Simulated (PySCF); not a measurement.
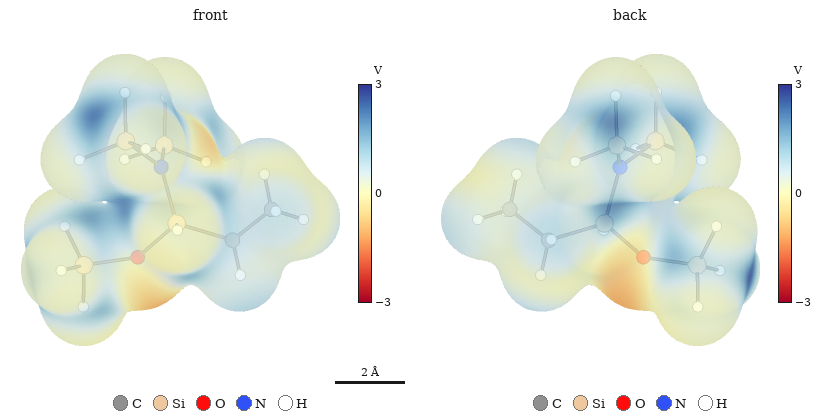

C$_{2}$H$_{15}$NOSi$_{4}$. The molecular electrostatic potential painted on the density surface at 0.004 e/bohr³, seen from the front and from behind; the colour scale runs from red (negative) to blue (positive).

Geometry: GFN2-xTB.

Level of theory: PBE0/pcSseg-1, SCF density, gas phase, non-relativistic (PySCF 2.14.0).

The calculation's input:

```
{"job": {"kind": "nmr", "xc": "PBE0", "basis": "pcSseg-1"}, "charge": 0, "multiplicity": 1}
C      0.469117     2.967081    -0.138085
C      1.340756     1.723066    -0.242163
Si     0.559050     0.234782     0.621834
O      1.548075    -1.033188     0.383806
Si     1.691871    -2.646328     0.366887
N     -1.035061    -0.154794     0.031925
Si    -1.316649    -0.241120    -1.686563
Si    -2.105574    -0.982788     1.128187
H      0.309766     3.231591     0.904684
H     -0.502968     2.785996    -0.590923
H      0.932958     3.814936    -0.640768
H      2.309728     1.925135     0.215541
H      1.538012     1.503261    -1.291626
H      0.455605     0.436340     2.068429
H      0.677628    -3.227877    -0.513172
H      3.046224    -2.839469    -0.144378
H      1.525296    -3.139972     1.734175
H     -0.861174    -1.520675    -2.244340
H     -2.760369    -0.098075    -1.877759
H     -0.616153     0.862450    -2.341673
H     -1.673241    -2.367723     1.353987
H     -3.435602    -0.963308     0.522055
H     -2.102048    -0.242335     2.390020
```

Launched as:

```sh
OMP_NUM_THREADS=1 python probes_run.py task.json out
```

Where is the surface potential most negative and most positive?

The most negative region (about −1.0 V) lies over O4, the most positive (about +2.3 V) over Si5, Si7 and Si8. O4 is a likely acceptor of a hydrogen bond.

What dipole moment does the calculation give?

Its dipole moment is 0.32 D.

The PBE0/pcSseg-1 NMR shielding run behind this (23 atoms in its input) took 87 s (wall time) on one thread of Arm Neoverse V1, with a peak memory of 1.1 GiB. The host was shared with other jobs, which can slow a run.
